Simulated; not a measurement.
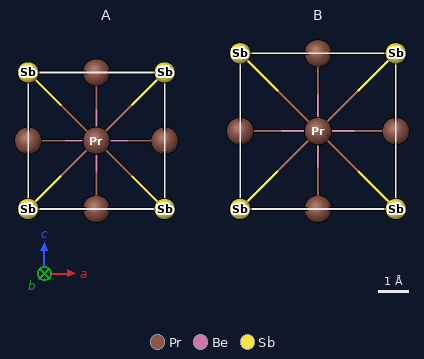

Two geometries of solid Pr3BeSb (a generated structure, set up in Pm-3m) (coarse preliminary run), drawn at one scale. One is the start of a relaxation, the other its converged end. Style: ball-and-stick. Shown: the cell of the calculation, along the b axis.

The calculation used DFT PBE, scalar-relativistic, plane waves, PAW; 4f electrons in the core of a trivalent norm-conserving potential. (plane-wave cutoff 660 eV; k-point mesh 4 × 4 × 4; occupations gaussian; smearing width 0.1 eV; no spin polarisation; cell and atoms relaxed; force threshold 0.04 eV/Å; at most 70 steps)

Q: Which of the two is the end point?

A: Structure B is the relaxed one. Over 5 accepted moves (7 points after the start) the energy falls by 3.504 eV per cell of the calculation. All forces vanish by symmetry, so only the cell relaxes. Pressure: 31.27 GPa at the start and 0.06 GPa at the end. The SCF was repeated twice at an unchanged geometry on a basis and grid sized afresh for the cell, which shifted the energy by 41.3 meV per cell of the calculation at most. No atom moves by more than 0.005 Å relative to the cell. Cell: a = b = c 4.681 → 5.338 Å (+14.0 %). Volume +48.3 %. Among the contacts that change: Pr–Pr 3.310 → 3.774 Å, Pr–Sb 3.310 → 3.774 Å, Be–Pr 2.340 → 2.669 Å. The space group stays Pm-3m (No. 221). The run took 84 s on 1 thread of Intel(R) Xeon(R) Processor @ 2.50GHz (Skylake/Cascade Lake) (shared host), peak memory 0.48 GiB.
